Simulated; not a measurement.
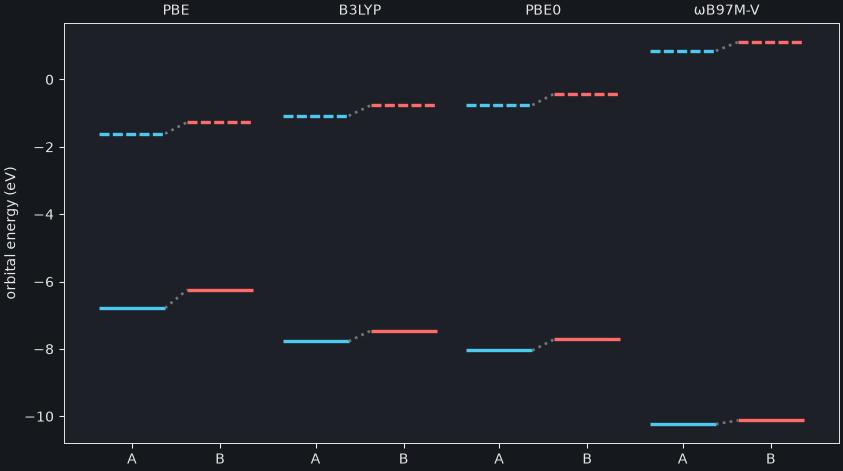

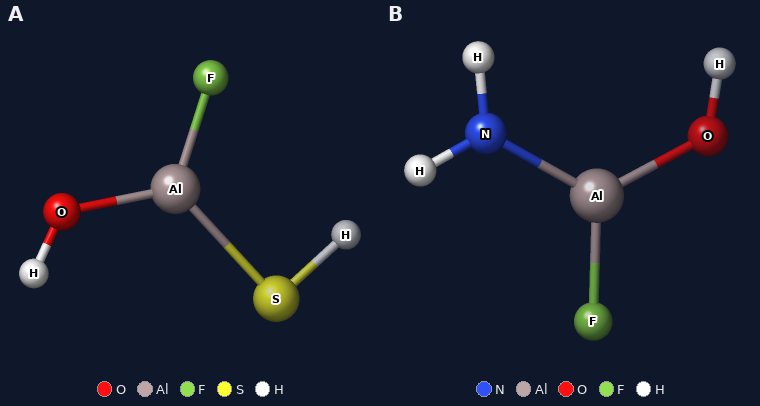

One change: A, AlH₂SOF (SMILES [OH][Al]([F])[SH]), becomes B, AlNH₃OF (SMILES [NH2][Al]([OH])[F]). SH on Al is replaced by NH₂. HOMO (solid) and LUMO (dashed) computed in def2-TZVPP at PBE0-D4/def2-TZVP geometries, both minima by their frequencies, gas phase. Empty levels above zero depend strongly on the basis.

Question: What does the change do to HOMO and LUMO?

Answer: PBE: the HOMO rises by 0.54 eV, the LUMO rises by 0.34 eV, and the separation goes from 5.18 to 4.98 eV. B3LYP: the HOMO rises by 0.32 eV, the LUMO rises by 0.31 eV, and the separation goes from 6.69 to 6.69 eV. PBE0: the HOMO rises by 0.33 eV, the LUMO rises by 0.34 eV, and the separation goes from 7.29 to 7.29 eV. ωB97M-V: the HOMO rises by 0.11 eV, the LUMO rises by 0.26 eV, and the separation goes from 11.08 to 11.23 eV.

Question: Do the functionals agree on the effect?

Answer: They agree on the direction for both levels; the HOMO shift lies between 0.11 and 0.54 eV and the LUMO shift between 0.26 and 0.34 eV, while the separations themselves differ by up to 6.3 eV between functionals.
